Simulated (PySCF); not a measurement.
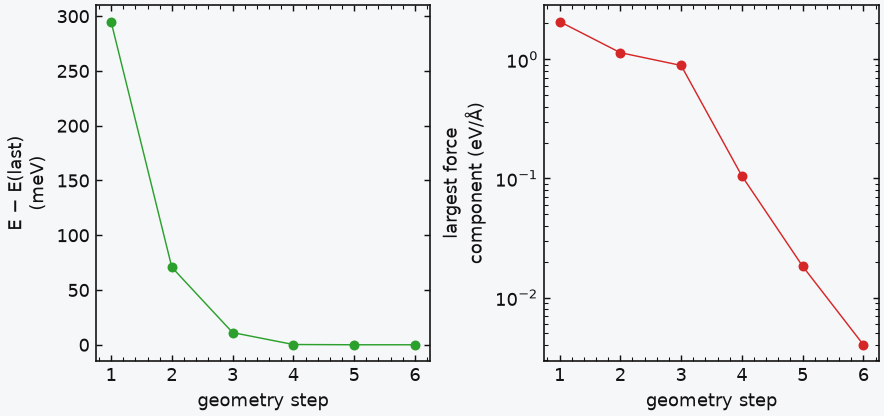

History of a geometry optimisation. The start has point group C2v.

System: IrO3- molecule (charge −1).
Method: RKS-based B3LYP, Ir def2-SVPD with ECP60, O def2-SVPD; non-relativistic Hamiltonian with scalar-relativistic core potentials; density fitting in PySCF.

Q: How did the optimisation end?

A: The optimisation met its thresholds at geometry 6, counting the start as the first. The energy fell by about 300 meV from the first step to the last. The largest force component goes from about 2.1 eV/Å at the start to 4 × 10⁻³ eV/Å at the end.

Timing: the PySCF run behind this (4 atoms in its input) took 17 s on 4 threads (processor not recorded).
